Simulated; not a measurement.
# SrCa: single-point calculation

System: SrCa (P6₃mc, 4 atoms in the cell).
Method: DFT PBE, scalar-relativistic, plane waves, PAW, no spin polarisation.

The structure was made by swapping elements on the sites of another compound; it need not be a known phase. It belongs to a series of runs on one base structure; here: wurtzite type (P6_3mc, No. 186). Figures and captions count atoms from 1; the log counts them from 0 in places.

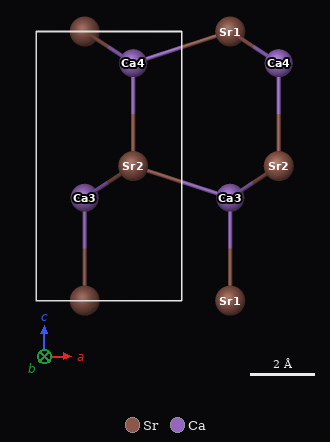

Figure 1. The structure (ball-and-stick view of the cell of the calculation, repeated 2 × 1 × 1, along the b axis; atoms are numbered from 1 in the order of the input).

## The input
```yaml
crystal:
  lattice:
    - [5.2773440613, 0.0, 0.0]
    - [-2.6386720306, 4.5703140216, 0.0]
    - [0.0, 0.0, 8.4514845237]
  atoms:
    - { symbol: Sr, position: [0.3333333333, 0.6666666667, 0.0] }
    - { symbol: Sr, position: [0.6666666667, 0.3333333333, 0.5] }
    - { symbol: Ca, position: [0.3333333333, 0.6666666667, 0.3821] }
    - { symbol: Ca, position: [0.6666666667, 0.3333333333, 0.8821] }
basis:
  ecutwfc: 420
kpoints:
  mp_grid: { grid: [6, 6, 2] }
hamiltonian:
  xc: pbe
scf:
  occupations: { method: gaussian, width: 0.1 }
  lower_state_search: "off"
output:
  forces: true
  stress: true
  eigenvalues: true
```

Run on 1 thread of Arm Neoverse V1, 112 GiB of memory available, shared host.

Launch command:
```bash
dft run input.yaml --threads 1 --pin off --max-ram 2560MiB --backend cpu --events-out ev --progress --plain --runs-dir out
```

## What the program printed
```
Engine: dft, aarch64-unknown-linux-gnu
Pseudopotentials: kind: paw
Pseudopotential: Sr, paw, valence charge 10, recommended cutoff 420 eV (normal), Sr.paw
Pseudopotential: Ca, paw, valence charge 10, recommended cutoff 420 eV (normal), Ca.paw
Functional definition: PBE
  parameter kappa = 0.804
  parameter beta = 0.06672455060314922
  exchange = pbe_x(kappa = kappa, mu = beta*pi^2/3)
  correlation = pbe_c(beta = beta)
Crystal: 4 atoms, lattice volume = 203.842 Å³
Basis set: ecut = 420 eV, 4007 PW (Γ), exchange–correlation on 72×72×120 points (8 copies of the dense FFT grid, shifted against one another)
Bands: 24, of which v1, the nominal top of the filled ones, is band 20 counted from 1 (19 counted from 0)
Symmetry: 12 space group operations
Space group: P63mc (ITA 186), of the structure as read, at distance tolerance 5.9e-5 Å
k-points: 14 of 72
Non-local potential: Sr, projectors of the file, l = 0: 3, l = 1: 2, l = 2: 2
Non-local potential: Ca, projectors of the file, l = 0: 3, l = 1: 2, l = 2: 2
PAW form: soft (Blöchl's): semilocal exchange-correlation on the pseudo side does not see the compensation charge
PAW one-centre angular grid: Sr, 110 points (default); XC on 64 Gauss nodes
PAW one-centre angular grid: Ca, 110 points (default); XC on 64 Gauss nodes
Initial density: superposition of atomic densities (neutral atoms: chi_scale 0, normalization atom), corrected by the library's trained network
Initial wavefunctions: pseudopotential atomic-orbital guess
Functional: x = pbe(κ = 0.804, μ = 0.2195149727645171), c = pbe(β = 0.06672455060314922)
SCF iter   1: F=—  HF=-10716.940494 eV  |F-HF|=—  |Δ(HF+E_count)|=         —  Δρ=2.59e-3  dr2=4.11e-2  ethr=1.77e-3  ⟨swp⟩=10.7  Hψ=2002  notcnv=0
preconditioner: auto → Kerker (q_TF=auto, 2.080 Å⁻¹)  [metal: Δε(μ)=0.034 eV  Ē_g=1.560 eV  σ=0.100 eV  W_gap=0.19  n_scr=34 (ndim 8)  ℏωp=7.4 eV  f_vac=0.000  D(μ)=7.57/eV (n_scr^D=54)]
SCF iter   2: F=—  HF=-10716.941246 eV  |F-HF|=—  |Δ(HF+E_count)|=   7.52e-4  Δρ=1.92e-3  dr2=2.42e-2  ethr=1.03e-4  ⟨swp⟩=1.9  Hψ=490  notcnv=0
SCF iter   3: F=—  HF=-10716.937626 eV  |F-HF|=—  |Δ(HF+E_count)|=   3.62e-3  Δρ=6.64e-4  dr2=3.21e-3  ethr=6.06e-5  ⟨swp⟩=1.9  Hψ=376  notcnv=0
SCF iter   4: F=—  HF=-10716.936951 eV  |F-HF|=—  |Δ(HF+E_count)|=   6.74e-4  Δρ=2.02e-4  dr2=1.23e-4  ethr=8.03e-6  ⟨swp⟩=2.6  Hψ=478  notcnv=0
SCF iter   5: F=—  HF=-10716.937014 eV  |F-HF|=—  |Δ(HF+E_count)|=   6.24e-5  Δρ=7.25e-5  dr2=1.50e-5  ethr=3.07e-7  ⟨swp⟩=2.9  Hψ=596  notcnv=0
SCF iter   6: F=—  HF=-10716.937104 eV  |F-HF|=—  |Δ(HF+E_count)|=   9.00e-5  Δρ=2.74e-5  dr2=3.07e-6  ethr=3.75e-8  ⟨swp⟩=2.1  Hψ=389  notcnv=0
SCF iter   7: F=—  HF=-10716.937104 eV  |F-HF|=—  |Δ(HF+E_count)|=   5.33e-7  Δρ=6.00e-6  dr2=1.48e-7  ethr=7.67e-9  ⟨swp⟩=2.0  Hψ=396  notcnv=0
SCF iter   8: F=-10716.937104 eV  HF=-10716.937104 eV  |F-HF|=4.01e-9  |Δ(HF+E_count)|=   2.58e-8  Δρ=2.53e-6  dr2=1.62e-8  ethr=2.50e-10  ⟨swp⟩=9.3  Hψ=1752  notcnv=0
SCF 1 converged in 8 iterations: F = -10716.937104 eV  dr2 = 1.62e-8
  greatest PAW one-centre occupation: 0.996 electrons in one spin orbital (limit 2), on the Ca atom at site 3 (counted from 0), in its partial waves of l = 0
SCF converged after 8 iterations
Free energy (F): -10716.937104 eV
Harris-Foulkes:  -10716.937104 eV  (|F-HF|=4.01e-9)
Internal energy: -10716.898191 eV  (E = F + TS)
E sigma→0 (E₀):  -10716.917648 eV
Entropy (-TS):   -0.038913 eV (-9.728 meV/atom)
Fermi energy:    4.461135 eV
--- Per-component energies (eV) ---
  E_band       = -657.728256
  E_kinetic    = 1041.235185
  E_local      = -3600.411624  (includes V_loc(G=0)·N_el)
  E_nonlocal   = 534.254946
  E_hartree    = 1118.314935
  E_xc         = -615.351357
  E_vxc        = -658.904647  (∫ρ·V_xc dr)
  E_paw        = -7106.256525  (= ΣΔE_a)
  E_vpaw       = -210.534333  (= ΣTr[D̂ρ^β])
  E_aug_tail   = -0.000015  (compensation charges beyond the density's cutoff)
  E_ewald      = -2088.683737
  E_smearing   = -0.038913  (= −TS)
  E_closure    = -0.000000  (closes the sum)
  Σ components = -10716.937104   (vs F -10716.937104, Δ=0.00e0)
--- Forces (eV/Å), atoms counted from 1 ---
  atom   1  Sr    -0.00000000    -0.00000000     0.01751199
  atom   2  Sr     0.00000000     0.00000000     0.01751199
  atom   3  Ca    -0.00000000     0.00000000    -0.01750701
  atom   4  Ca     0.00000000    -0.00000000    -0.01750701
  max |Σ_I F_I| component: 9.95e-6 eV/Å
--- Stress (GPa, compression-positive) ---
        3.570342      -0.000000       0.000000
        0.000000       3.570342       0.000000
        0.000000       0.000000       2.412269
  P = ⅓ Tr σ = 3.1843 GPa (31.843 kbar)
--- Band table (eV; the first three rows and the last of 14) ---
  k-point 0: bands = ["-38.1291", "-38.1284", "-32.3920", "-32.3910", "-19.1782", "-19.1782", "-19.1749", "-19.1749", "-19.1481", "-19.1463", "-14.4252", "-14.4252", "-14.4225", "-14.4225", "-14.4188", "-14.4027", "1.0444", "2.8884", "3.7505", "4.7645", "4.7645", "5.3033", "5.3609", "5.3609"]
  k-point 1: bands = ["-38.1287", "-38.1287", "-32.3915", "-32.3915", "-19.1765", "-19.1765", "-19.1765", "-19.1765", "-19.1471", "-19.1471", "-14.4238", "-14.4238", "-14.4238", "-14.4238", "-14.4111", "-14.4111", "1.6670", "1.6670", "5.1011", "5.1011", "5.1011", "5.1011", "5.1051", "5.1051"]
  k-point 2: bands = ["-38.1289", "-38.1283", "-32.3922", "-32.3913", "-19.1792", "-19.1781", "-19.1757", "-19.1743", "-19.1477", "-19.1470", "-14.4299", "-14.4289", "-14.4241", "-14.4215", "-14.4131", "-14.4021", "1.2847", "3.1314", "3.7649", "4.4824", "4.7723", "5.1244", "5.4733", "5.5051"]
  k-point 13: bands = ["-38.1282", "-38.1282", "-32.3925", "-32.3925", "-19.1831", "-19.1831", "-19.1710", "-19.1710", "-19.1494", "-19.1494", "-14.4423", "-14.4423", "-14.4219", "-14.4219", "-14.4010", "-14.4010", "3.7703", "3.7703", "3.8945", "3.8945", "3.9713", "3.9713", "5.1329", "5.1329"]
```

## Key numbers

- outcome: converged
- space group (tolerance 0.01 Å): P6₃mc (186)
- electrons treated: 40
- free energy: −10716.9371 eV
- Fermi energy: 4.461 eV
- gap on the k-point mesh: none (metallic)
- pressure: 3.18 GPa
- largest force (length of the vector): 0.018 eV/Å
- wall time: 6.6 s
- peak memory: 0.35 GiB
